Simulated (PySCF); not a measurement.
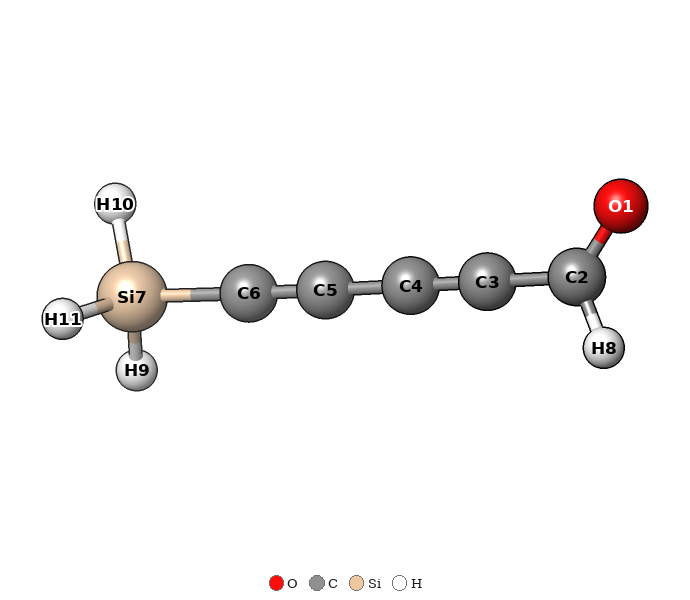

Computed geometry: GFN2-xTB optimisation. No frequency run is at hand to confirm it as a minimum. Properties computed with B3LYP/pcJ-1 indirect spin-spin coupling, non-relativistic, gas phase (PySCF 2.14.0). Isotopes: 13C, 1H, 17O, 29Si.

Give the spin–spin coupling constants of these pairs, with the number of bonds between them: C6/Si7, Si7/H10, Si7/H9, Si7/H11, C5/Si7, C4/Si7.

| pair | bonds apart | J (Hz) |
| --- | --- | --- |
| C6, Si7 | 1 | −87.0 |
| Si7, H10 | 1 | −239.0 |
| Si7, H9 | 1 | −236.8 |
| Si7, H11 | 1 | −237.2 |
| C5, Si7 | 2 | −17.8 |
| C4, Si7 | 3 | −4.2 |

The geometry is semi-empirical. Around Si such bond lengths and angles can be off by a tenth of an ångström or more and by several degrees, and values that hang on the shape move with them.

Timing: the B3LYP/pcJ-1 indirect spin-spin coupling run behind this (11 atoms in its input) took 39 s on one thread of Arm Neoverse V1, with a peak memory of 0.94 GiB. The host was shared with other jobs, which can slow a run.
